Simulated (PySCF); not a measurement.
# One shape, several levels: CH2I2 (SMILES ICI)

Wanted: a comparison of 4 runs (HF/STO-3G, M06-L/def2-SVP, PBE/def2-SVP, SVWN5/def2-SVP) of CH2I2. Input form: a Python script.

The calculation is run with PySCF 2.14.0.

5 further runs of the same task are left out: 5 set aside as unsound or not needed.

### Step 1. The molecule

CH2I2 has 5 atoms, charge 0, and is taken as a singlet. SMILES: `ICI`. Geometry: relaxed at PBE0-D4/def2-TZVP.

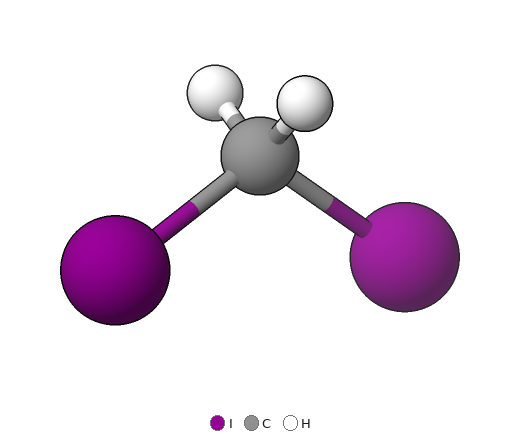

The structure, seen from a chosen angle (iodine purple, carbon grey, hydrogen white).

### Step 2. A single-point energy at HF/STO-3G (run 1)

The input, calc.py:

```python
from pyscf import gto

mol = gto.Mole()
mol.atom = '''
I     -1.227188    -1.887081     3.069671
C     -0.251712     0.171398    -0.230925
I      3.635644     0.085038    -1.213393
H     -0.762504     2.128588     0.090140
H     -1.300132    -0.637027    -1.793539
'''
mol.unit = 'bohr'
mol.verbose = 3
mol.max_memory = 1860
mol.basis = 'sto-3g'
mol.build()

calc0 = mol.RHF()
calc0.conv_tol = 1e-10
calc0.kernel()
if not calc0.converged:
    calc0 = calc0.newton().run(calc0.mo_coeff, calc0.mo_occ)

etot = calc0.e_tot
print('Final energy', etot)
```

Started as:

```
$ OMP_NUM_THREADS=1 python calc.py
```

Log:

```text
converged SCF energy = -13739.946038919
Final energy -13739.946038918972
```

It took 1.4 s on 1 thread of Arm Neoverse V1, shared host; peak memory 0.13 GiB.

### Step 3. A single-point energy at M06-L/def2-SVP (core potential) (run 2)

The input, job.py:

```python
from pyscf import gto, dft

mol = gto.Mole()
mol.atom = '''
I     -1.227188    -1.887081     3.069671
C     -0.251712     0.171398    -0.230925
I      3.635644     0.085038    -1.213393
H     -0.762504     2.128588     0.090140
H     -1.300132    -0.637027    -1.793539
'''
mol.basis = 'def2-svp'
mol.verbose = 3
mol.ecp = {'I': 'def2-svp'}
mol.charge = 0
mol.max_memory = 1860
mol.unit = 'bohr'
mol.build()

ks = dft.RKS(mol)
ks.xc = 'm06-l'
ks.conv_tol = 1e-10
ks.grids.level = 5
ks.kernel()
if not ks.converged:
    ks = ks.newton().run(ks.mo_coeff, ks.mo_occ)

e_tot = ks.e_tot
print('Final energy', e_tot)
```

Started as:

```
$ OMP_NUM_THREADS=1 python job.py
```

Log:

```text
converged SCF energy = -634.997093093738
Final energy -634.9970930937379
```

Wall time 27 s (1 thread of Arm Neoverse V1, shared host); peak memory 0.39 GiB.

Run 3 isn't shown in full; the table further down has it.

### Step 4. A single-point energy at SVWN5/def2-SVP (core potential) (run 4)

The input, calc.py:

```python
from pyscf import gto, dft

mol = gto.M(
    atom='''
I       -0.649400      -0.998600       1.624400
C       -0.133200       0.090700      -0.122200
I        1.923900       0.045000      -0.642100
H       -0.403500       1.126400       0.047700
H       -0.688000      -0.337100      -0.949100
''',
    verbose=3,
    max_memory=1860,
    ecp={'I': 'def2-svp'},
    spin=0,
    basis='def2-svp',
)

myscf = dft.RKS(mol, xc='svwn')
myscf.conv_tol = 1e-10
myscf.grids.level = 5
myscf.kernel()
if not myscf.converged:
    myscf = myscf.newton().run(myscf.mo_coeff, myscf.mo_occ)

e_tot = myscf.e_tot
print('E(%s) = %.9f' % ('SVWN5', e_tot))
```

Started as:

```
$ OMP_NUM_THREADS=1 python calc.py
```

Log:

```text
converged SCF energy = -633.475326745549
E(SVWN5) = -633.475326746
```

Wall time 14 s (1 thread of Arm Neoverse V1, shared host); peak memory 0.26 GiB.

### Step 5. Overview of the runs

```
run                            level  core potential  integration grid    energy (Eh)  dipole moment (D)  HOMO energy (eV)  LUMO energy (eV)  wall time
  1                        HF/STO-3G               –                 –  -13739.946039               1.62             -7.40              6.66      1.4 s
  2  M06-L/def2-SVP (core potential)        def2-svp                 5    -634.997093               0.96             -6.22             -2.31       27 s
  3    PBE/def2-SVP (core potential)        def2-svp                 5    -634.586970               1.07             -6.13             -2.54       24 s
  4  SVWN5/def2-SVP (core potential)        def2-svp                 5    -633.475327               1.12             -6.27             -2.72       14 s
```

### Step 6. Summary of results

| quantity | value |
| --- | --- |
| run 4: total energy | -633.47533 Eh |
| run 4: dipole moment | 1.12 D |
| run 4: HOMO energy | -6.27 eV |
| run 4: LUMO energy | -2.72 eV |
| run 4: HOMO–LUMO gap | 3.55 eV |

The dipole moment (its size) runs from 0.96 D (M06-L/def2-SVP) to 1.62 D (HF/STO-3G). The two ends differ in method and basis and core potential. The HOMO–LUMO gap runs from 3.55 eV (SVWN5/def2-SVP) to 14.06 eV (HF/STO-3G). Totals of different functionals can't be ranked against each other. Some runs of one species differ in core potentials or relativity; totals across that change don't compare. In run 1 the basis is minimal, so the values are rough. In run 1 relativity is left out where basis or elements ask for it. All runs together took 67 s, the longest 27 s.
